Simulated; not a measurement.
**LaCuB in the AlB2 type: phonon-mediated transition temperature**

What Tc do the phonons of LaCuB in the AlB2 type give, and how does it depend on μ*? The cell shown first is a relaxed one, from steps not shown here.

Main program and level: unnamed code; DFT PBE, scalar-relativistic, plane waves, PAW.

The structure was built from a prototype and need not be the compound's stable phase.

**1. The cell after earlier relaxation steps**

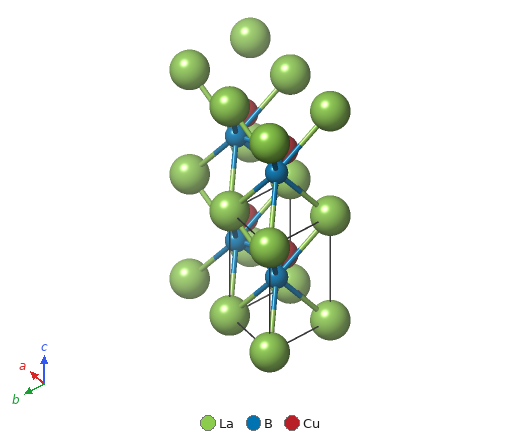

Start, viewed from a free direction; lanthanum green, boron blue, copper red. 2×1×2 cells are drawn. Bonds to atoms that aren't drawn are left out. Some periodic images of atoms are drawn too.

**2. Coupling and resistivity: q 3×3×2, k 6×6×6, scattering 12×12×8**

The run that gives the couplings also evaluates McMillan's and Allen and Dynes's formulas and, where asked, the Eliashberg equations, over a range of μ*.

File input.yaml:

```yaml
crystal:
  lattice:
    - [3.7893694061, 0.0, 0.0]
    - [-1.8946847031, 3.28169017, 0.0]
    - [0.0, 0.0, 4.2490314131]
  atoms:
    - { symbol: La, position: [0.0, 0.0, 0.0] }
    - { symbol: B, position: [0.3333333333, 0.6666666667, 0.5] }
    - { symbol: Cu, position: [0.6666666667, 0.3333333333, 0.5] }
kpoints:
  mp_grid: { grid: [6, 6, 6] }
hamiltonian:
  xc: pbe
scf:
  occupations: { method: methfessel_paxton, width: 0.2 }
output:
  eigenvalues: true
phonons:
  method: dfpt
  qmesh: [3, 3, 2]
  temperatures: { t_max: 1000, t_step: 50 }
  qpath:
    path:
      - [[0.0, 0.0, 0.0], [0.5, 0.0, 0.0], [0.33333333, 0.33333333, 0.0], [0.0, 0.0, 0.0], [0.0, 0.0, 0.5], [0.5, 0.0, 0.5], [0.33333333, 0.33333333, 0.5], [0.0, 0.0, 0.5]]
      - [[0.5, 0.0, 0.5], [0.5, 0.0, 0.0]]
      - [[0.33333333, 0.33333333, 0.5], [0.33333333, 0.33333333, 0.0]]
    npoints: 10
  electrical_resistivity:
    mesh: [12, 12, 8]
    temperatures: [20.0, 50.0, 77.0, 100.0, 150.0, 200.0, 300.0, 400.0, 600.0, 800.0]
  superconductivity: { mesh: [12, 12, 8] }
```

Started as:

```bash
$ dft run input.yaml --threads 4 --pin off --max-ram 10240MiB --backend cpu --events-out ev --progress --plain --runs-dir out
```

Numbers of over 12 decimals in the logs are rounded to 6 here.

What it wrote:

```text
Engine: dft, x86_64-unknown-linux-gnu
Pseudopotentials: kind: paw
Pseudopotential: La, paw, valence charge 11, recommended cutoff 420 eV (normal), La.paw
Pseudopotential: B, paw, valence charge 3, recommended cutoff 420 eV (normal), B.paw
Pseudopotential: Cu, paw, valence charge 19, recommended cutoff 420 eV (normal), Cu.paw
Functional definition: PBE
  parameter kappa = 0.804
  parameter beta = 0.066725
  exchange = pbe_x(kappa = kappa, mu = beta*pi^2/3)
  correlation = pbe_c(beta = beta)
Crystal: 3 atoms, lattice volume = 52.839 Å³
Basis set: ecut = 420 eV, 1011 PW (Γ), exchange–correlation on 54×54×60 points (8 copies of the dense FFT grid, shifted against one another)
Bands: 21, of which v1, the nominal top of the filled ones, is band 17 counted from 1 (16 counted from 0)
Symmetry: 12 space group operations
k-points: 28 of 216 (time reversal used)
Non-local potential: La, projectors of the file, l = 0: 3, l = 1: 2, l = 2: 2, l = 3: 3
Non-local potential: B, projectors of the file, l = 0: 2, l = 1: 2, l = 2: 1
Non-local potential: Cu, projectors of the file, l = 0: 3, l = 1: 2, l = 2: 3, l = 3: 1
PAW form: soft (Blöchl's): semilocal exchange-correlation on the pseudo side does not see the compensation charge
PAW one-centre angular grid: La, 590 points (default); XC on 64 Gauss nodes
PAW one-centre angular grid: B, 110 points (default); XC on 64 Gauss nodes
PAW one-centre angular grid: Cu, 590 points (default); XC on 64 Gauss nodes
Initial density: superposition of atomic densities (neutral atoms: chi_scale 0, normalization atom), corrected by the library's trained network
Initial wavefunctions: pseudopotential atomic-orbital guess
Functional: x = pbe(κ = 0.804, μ = 0.219515), c = pbe(β = 0.066725)
SCF iter   1: F=—  HF=-13031.187367 eV  |F-HF|=—  |Δ(HF+E_count)|=         —  Δρ=4.52e-3  dr2=1.31e-2  ethr=1.77e-3  ⟨swp⟩=4.1  Hψ=2289  notcnv=0
preconditioner: auto → Kerker (q_TF=auto, 2.522 Å⁻¹)  [metal: Δε(μ)=0.021 eV  Ē_g=8.314 eV  σ=0.200 eV  W_gap=0.09  n_scr=20 (ndim 8)  ℏωp=24.5 eV  f_vac=0.000  D(μ)=2.05/eV (n_scr^D=20)]
SCF iter   2: F=—  HF=-13031.185591 eV  |F-HF|=—  |Δ(HF+E_count)|=   1.78e-3  S|Δr|=    0.00e0  Δρ=1.91e-3  dr2=2.87e-3  ethr=3.98e-5  ⟨swp⟩=2.4  Hψ=1173  notcnv=0
SCF iter   3: F=—  HF=-13031.185432 eV  |F-HF|=—  |Δ(HF+E_count)|=   1.59e-4  S|Δr|=    0.00e0  Δρ=1.50e-3  dr2=1.03e-3  ethr=8.70e-6  ⟨swp⟩=2.0  Hψ=815  notcnv=0
SCF iter   4: F=—  HF=-13031.185313 eV  |F-HF|=—  |Δ(HF+E_count)|=   1.19e-4  S|Δr|=    0.00e0  Δρ=3.65e-4  dr2=7.62e-5  ethr=3.13e-6  ⟨swp⟩=2.0  Hψ=852  notcnv=0
SCF iter   5: F=—  HF=-13031.185318 eV  |F-HF|=—  |Δ(HF+E_count)|=   4.74e-6  S|Δr|=    0.00e0  Δρ=8.26e-5  dr2=3.13e-6  ethr=2.31e-7  ⟨swp⟩=2.5  Hψ=986  notcnv=0
SCF iter   6: F=—  HF=-13031.185324 eV  |F-HF|=—  |Δ(HF+E_count)|=   5.94e-6  S|Δr|=    0.00e0  Δρ=3.12e-5  dr2=5.87e-7  ethr=9.48e-9  ⟨swp⟩=2.0  Hψ=889  notcnv=0
SCF iter   7: F=—  HF=-13031.185324 eV  |F-HF|=—  |Δ(HF+E_count)|=   1.53e-8  S|Δr|=    0.00e0  Δρ=1.06e-5  dr2=7.79e-8  ethr=1.78e-9  ⟨swp⟩=2.3  Hψ=966  notcnv=0
SCF iter   8: F=—  HF=-13031.185324 eV  |F-HF|=—  |Δ(HF+E_count)|=   9.58e-9  S|Δr|=    0.00e0  Δρ=2.33e-6  dr2=3.90e-9  ethr=2.36e-10  ⟨swp⟩=2.1  Hψ=827  notcnv=0
SCF iter   9: F=—  HF=-13031.185324 eV  |F-HF|=—  |Δ(HF+E_count)|=  1.09e-11  S|Δr|=    0.00e0  Δρ=5.38e-7  dr2=2.04e-10  ethr=1.18e-11  ⟨swp⟩=2.0  Hψ=1019  notcnv=0
SCF iter  10: F=—  HF=-13031.185324 eV  |F-HF|=—  |Δ(HF+E_count)|=  1.64e-11  S|Δr|=    0.00e0  Δρ=1.92e-7  dr2=2.72e-11  ethr=1.00e-12  ⟨swp⟩=2.1  Hψ=963  notcnv=0
[...]
SCF 1 converged in 11 iterations: F = -13031.185324 eV  dr2 = 3.68e-12
  greatest PAW one-centre occupation: 1.000 electrons in one spin orbital (limit 2), on the Cu atom at site 2 (counted from 0), in its partial waves of l = 0
phonons: the bands overlap, so this run is a metal and interpolates without the dipole-dipole term. If the crystal is really an insulator or semiconductor, its LO-TO splitting is missing
NSCF: frozen V_eff on 28 k-points
NSCF: frozen V_eff on 52 k-points
DFPT response loops at q = (0, 0, 0) (fractional): preconditioner auto → Kerker (q_TF=auto, 2.522 Å⁻¹) (partly filled bands, converged f_vac=0.000); β = 1.00, the filter's whole step (`scf.mixing.beta` (0.50) is not read by the response loops under this deck's `scf.mixing.preconditioner`; to damp them name `kerker` or `kerker_dos`, under which they read `scf.mixing.beta`, and type it under 1.00, their step now; both keys bind the ground state too); Broyden in place of MSR1
NSCF: frozen V_eff on 104 k-points
DFPT response loops at q = (0, 0, -0.5) (fractional): mixed as the last ones told, above
NSCF: frozen V_eff on 168 k-points
DFPT response loops at q = (0, 0.333333, 0) (fractional): mixed as the last ones told, above
NSCF: frozen V_eff on 168 k-points
DFPT response loops at q = (0, 0.333333, -0.5) (fractional): mixed as the last ones told, above
NSCF: frozen V_eff on 168 k-points
DFPT response loops at q = (0.333333, 0.333333, 0) (fractional): mixed as the last ones told, above
NSCF: frozen V_eff on 168 k-points
DFPT response loops at q = (0.333333, 0.333333, -0.5) (fractional): mixed as the last ones told, above
[...]
SCF iter   2: F=—  HF=-13031.185591 eV  |F-HF|=—  |Δ(HF+E_count)|=   1.78e-3  S|Δr|=    0.00e0  Δρ=1.91e-3  dr2=2.87e-3  ethr=3.98e-5  ⟨swp⟩=2.4  Hψ=1173  notcnv=0
SCF iter   3: F=—  HF=-13031.185432 eV  |F-HF|=—  |Δ(HF+E_count)|=   1.59e-4  S|Δr|=    0.00e0  Δρ=1.50e-3  dr2=1.03e-3  ethr=8.70e-6  ⟨swp⟩=2.0  Hψ=815  notcnv=0
SCF iter   4: F=—  HF=-13031.185313 eV  |F-HF|=—  |Δ(HF+E_count)|=   1.19e-4  S|Δr|=    0.00e0  Δρ=3.65e-4  dr2=7.62e-5  ethr=3.13e-6  ⟨swp⟩=2.0  Hψ=852  notcnv=0
SCF iter   5: F=—  HF=-13031.185318 eV  |F-HF|=—  |Δ(HF+E_count)|=   4.74e-6  S|Δr|=    0.00e0  Δρ=8.26e-5  dr2=3.13e-6  ethr=2.31e-7  ⟨swp⟩=2.5  Hψ=986  notcnv=0
SCF iter   6: F=—  HF=-13031.185324 eV  |F-HF|=—  |Δ(HF+E_count)|=   5.94e-6  S|Δr|=    0.00e0  Δρ=3.12e-5  dr2=5.87e-7  ethr=9.48e-9  ⟨swp⟩=2.0  Hψ=889  notcnv=0
SCF iter   7: F=—  HF=-13031.185324 eV  |F-HF|=—  |Δ(HF+E_count)|=   1.53e-8  S|Δr|=    0.00e0  Δρ=1.06e-5  dr2=7.79e-8  ethr=1.78e-9  ⟨swp⟩=2.3  Hψ=966  notcnv=0
SCF iter   8: F=—  HF=-13031.185324 eV  |F-HF|=—  |Δ(HF+E_count)|=   9.58e-9  S|Δr|=    0.00e0  Δρ=2.33e-6  dr2=3.90e-9  ethr=2.36e-10  ⟨swp⟩=2.1  Hψ=827  notcnv=0
SCF iter   9: F=—  HF=-13031.185324 eV  |F-HF|=—  |Δ(HF+E_count)|=  1.09e-11  S|Δr|=    0.00e0  Δρ=5.38e-7  dr2=2.04e-10  ethr=1.18e-11  ⟨swp⟩=2.0  Hψ=1019  notcnv=0
[...]
150.00      2.2417e1              no      1.2974e1      1.2974e1      4.1303e1        2.3420e1          2.2260e1
    200.00      3.3258e1              no      1.9543e1      1.9543e1      6.0688e1        3.4577e1          3.2982e1
    300.00      5.4320e1              no      3.2574e1      3.2574e1      9.7812e1        5.6685e1          5.3823e1
    400.00      7.4369e1              no      4.5369e1      4.5369e1      1.3237e2        7.8126e1          7.3665e1
    600.00      1.1226e2              no      7.0899e1      7.0899e1      1.9498e2        1.1890e2          1.1120e2
    800.00      1.4834e2              no      9.6947e1      9.6947e1      2.5112e2        1.5772e2          1.4703e2
  mean free path at 20 K (of a tensor a third of its trace): 1198 nm by what each carries, 874 by the Fermi surface alone
  Hall coefficient in a weak field at 20 K (a third of the trace): 3.864e-10 m³/C (as a tensor it moves by 34.0 % between the two finest meshes); by each state's relaxation time: 4.694e-10 m³/C; by a constant relaxation time: 2.665e-10 m³/C
  mean free path at 50 K (of a tensor a third of its trace): 73.0 nm by what each carries, 57.4 by the Fermi surface alone
  Hall coefficient in a weak field at 50 K (a third of the trace): 3.032e-10 m³/C (as a tensor it moves by 33.8 % between the two finest meshes); by each state's relaxation time: 3.172e-10 m³/C; by a constant relaxation time: 2.655e-10 m³/C
  mean free path at 77 K (of a tensor a third of its trace): 29.6 nm by what each carries, 24.0 by the Fermi surface alone
  Hall coefficient in a weak field at 77 K (a third of the trace): 2.734e-10 m³/C (as a tensor it moves by 26.5 % between the two finest meshes); by each state's relaxation time: 2.845e-10 m³/C; by a constant relaxation time: 2.643e-10 m³/C
  mean free path at 100 K (of a tensor a third of its trace): 18.3 nm by what each carries, 15.0 by the Fermi surface alone
  Hall coefficient in a weak field at 100 K (a third of the trace): 2.590e-10 m³/C (as a tensor it moves by 22.9 % between the two finest meshes); by each state's relaxation time: 2.701e-10 m³/C; by a constant relaxation time: 2.632e-10 m³/C
  mean free path at 150 K (of a tensor a third of its trace): 9.38 nm by what each carries, 7.86 by the Fermi surface alone
  Hall coefficient in a weak field at 150 K (a third of the trace): 2.465e-10 m³/C (as a tensor it moves by 20.7 % between the two finest meshes); by each state's relaxation time: 2.574e-10 m³/C; by a constant relaxation time: 2.606e-10 m³/C
  mean free path at 200 K (of a tensor a third of its trace): 6.19 nm by what each carries, 5.25 by the Fermi surface alone
  Hall coefficient in a weak field at 200 K (a third of the trace): 2.442e-10 m³/C (as a tensor it moves by 20.5 % between the two finest meshes); by each state's relaxation time: 2.548e-10 m³/C; by a constant relaxation time: 2.573e-10 m³/C
  mean free path at 300 K (of a tensor a third of its trace): 3.71 nm by what each carries, 3.18 by the Fermi surface alone
  Hall coefficient in a weak field at 300 K (a third of the trace): 2.450e-10 m³/C (as a tensor it moves by 19.6 % between the two finest meshes); by each state's relaxation time: 2.553e-10 m³/C; by a constant relaxation time: 2.482e-10 m³/C
  mean free path at 400 K (of a tensor a third of its trace): 2.68 nm by what each carries, 2.30 by the Fermi surface alone
  Hall coefficient in a weak field at 400 K (a third of the trace): 2.435e-10 m³/C (as a tensor it moves by 18.0 % between the two finest meshes); by each state's relaxation time: 2.539e-10 m³/C; by a constant relaxation time: 2.365e-10 m³/C
  mean free path at 600 K (of a tensor a third of its trace): 1.72 nm by what each carries, 1.50 by the Fermi surface alone
  Hall coefficient in a weak field at 600 K (a third of the trace): 2.300e-10 m³/C (as a tensor it moves by 13.7 % between the two finest meshes); by each state's relaxation time: 2.412e-10 m³/C; by a constant relaxation time: 2.085e-10 m³/C
  mean free path at 800 K (of a tensor a third of its trace): 1.26 nm by what each carries, 1.11 by the Fermi surface alone
  Hall coefficient in a weak field at 800 K (a third of the trace): 2.096e-10 m³/C (as a tensor it moves by 10.5 % between the two finest meshes); by each state's relaxation time: 2.214e-10 m³/C; by a constant relaxation time: 1.799e-10 m³/C
  the resistivity times a path that all electrons share, by the Fermi surface of the deck's mesh alone (a third of the trace): 1.577e-15 Ω·m²
  not converged in the mesh (λ; λ_tr; the resistivity at 20 K by 33.33 %; the resistivity at 50 K by 23.78 %; the resistivity at 77 K by 24.27 %; the resistivity at 100 K by 24.70 %; the resistivity at 150 K by 25.07 %; the resistivity at 200 K by 24.95 %; the resistivity at 300 K by 23.65 %; the resistivity at 400 K by 21.35 %; the resistivity at 600 K by 15.08 %; the resistivity at 800 K by 11.56 %): between neighb [...]
  vibrations of 18 cells: unjudged by the run; compare a larger repeat
  the changes of the potential over all sites missed a rigid shift's by 0.00 % (the site terms' by 0.01 %)
  at the force constants' own smearing the fine mesh and the k-points of their solves give squared frequencies that differ by 29.9 % of the larger at the most, at (0.3333, 0.3333, -0.5)
--- Superconductivity: potentials and phonons of a 3×3×2 supercell ---
           mesh         λ    ħω_log (meV)  μ* declared at (meV)
        12×12×8    0.6208          16.413               24.494
          6×6×4    0.7153          15.483               23.402
  λ by the species' shares of the modes' patterns: La 0.2491, B 0.2350, Cu 0.1367
  with the Fermi level up to 50.7 meV (the hardest mode) off, states and modes as they are: density of states 0.7494 to 1.2132 /eV of one spin and cell, λ 0.5399 to 0.8122
  transition temperature on the deck's mesh (K), isotropic and anisotropic, restricted to the Fermi surface (FSR) and over the full bandwidth (FBW), and the last with the density of states resolved in a narrower window:
        μ*   McMillan   Allen–Dynes      iso. FSR      iso. FBW    aniso. FSR    aniso. FBW  narrow window
      0.08      5.824         6.052         5.318         5.313         5.435         5.392          5.403
      0.10      4.818         4.987         4.236         4.229         4.347         4.313          4.315
      0.12      3.894         4.018         3.301         3.302         3.404         3.388          3.380
      0.13      3.465         3.571         2.887         2.895         2.987         2.980          2.968
      0.14      3.061         3.150         2.509         2.524         2.603         2.608          2.591
      0.16      2.328         2.390         1.852         1.883         1.937         1.963          1.938
      0.20      1.179         1.206         0.907         0.962         0.971         1.028          0.994
  isotope coefficients −∂ln Tc/∂ln M under μ* = 0.13, the force constants as they are, of the isotropic transitions restricted to the Fermi surface and over the full bandwidth: La 0.246 and 0.248, B 0.030 and 0.029, Cu 0.107 and 0.108
  gaps at the Fermi level over the full bandwidth under μ* = 0.1, 1.078 K: 0.433 to 0.876 meV
  gaps at the Fermi level over the full bandwidth under μ* = 0.13, 0.745 K: 0.278 to 0.612 meV
  gaps at the Fermi level over the full bandwidth under μ* = 0.16, 0.491 K: 0.168 to 0.410 meV
  not converged in the mesh (λ, the transition temperature): between neighbouring meshes, the two finest first, λ moves by 15.22 % and the anisotropic transition temperature over the full bandwidth at μ* = 0.13 by 52.98 %; converged means that the two finest part by at most 2.00 % and 5.00 %
  vibrations of 18 cells: unjudged by the run; compare a larger repeat
  the changes of the potential over all sites missed a rigid shift's by 0.00 % (the site terms' by 0.01 %)
  at the force constants' own smearing the fine mesh and the k-points of their solves give squared frequencies that differ by 29.9 % of the larger at the most, at (0.3333, 0.3333, -0.5)
[key lines of the parts left out:]
SCF converged after 11 iterations
Free energy (F): -13031.185324 eV
Fermi energy:    12.614528 eV
```

Wall time 4.2 min (4 threads of Intel Xeon 6975P-C (Granite Rapids), shared host); peak memory 5.4 GiB; 16 min of CPU time.

This step gave:

```yaml
volume_per_atom: 17.61 Å³/atom
metallic_on_mesh: yes
gap_on_the_k_mesh: 0 eV
zero_point_energy: 0.1008 eV/cell
share_of_imaginary_modes_in_the_plain_interpolation_between_solved_wavevectors: 0
highest_frequency_solved_or_plainly_interpolated: 405.9 cm⁻¹
debye_temperature_second_moment: 388 K
resistivity_at_300_k: 54.32 μΩ cm, mean of the axes
coupling_constant_lambda: 0.6208
density_of_states_at_the_fermi_level: 0.8889 states/eV a spin and cell
log_mean_phonon_energy_omega_log: 16.41 meV
transport_coupling_constant_lambda_tr: 0.6438, 0.6438, 0.6128 (xx, yy, zz)
drude_plasma_energy: 4.738, 4.738, 2.635 eV (xx, yy, zz)
resistivity_times_mean_free_path: 11.48, 11.48, 24.36 × 10⁻¹⁶ Ω m² (xx, yy, zz)
second_moment_phonon_energy_omega: 24.49 meV
```

Transition temperatures:

```
  μ*  McMillan Tc (K)  Allen–Dynes Tc (K)  isotropic Fermi-surface Tc (K)  isotropic full bandwidth Tc (K)  anisotropic Fermi-surface Tc (K)  anisotropic full bandwidth Tc (K)  anisotropic narrow window Tc (K)
0.08             5.82                6.05                            5.32                             5.31                              5.43                               5.39                               5.4
 0.1             4.82                4.99                            4.24                             4.23                              4.35                               4.31                              4.32
0.12             3.89                4.02                             3.3                              3.3                               3.4                               3.39                              3.38
0.13             3.47                3.57                            2.89                              2.9                              2.99                               2.98                              2.97
0.14             3.06                3.15                            2.51                             2.52                               2.6                               2.61                              2.59
0.16             2.33                2.39                            1.85                             1.88                              1.94                               1.96                              1.94
 0.2             1.18                1.21                           0.907                            0.962                             0.971                               1.03                             0.994
```

(Part 1 of 3 ends here.)

[Logs are printed without paths, hosts, clocks, repeated set-up lines and the standing remarks that a program may print on its own settings, such as how far it seeks lower states.]

[Hosts, paths, dates, database ids (printed as entryN), source tags and the programs' standing remarks are cut or masked in the printed files.]
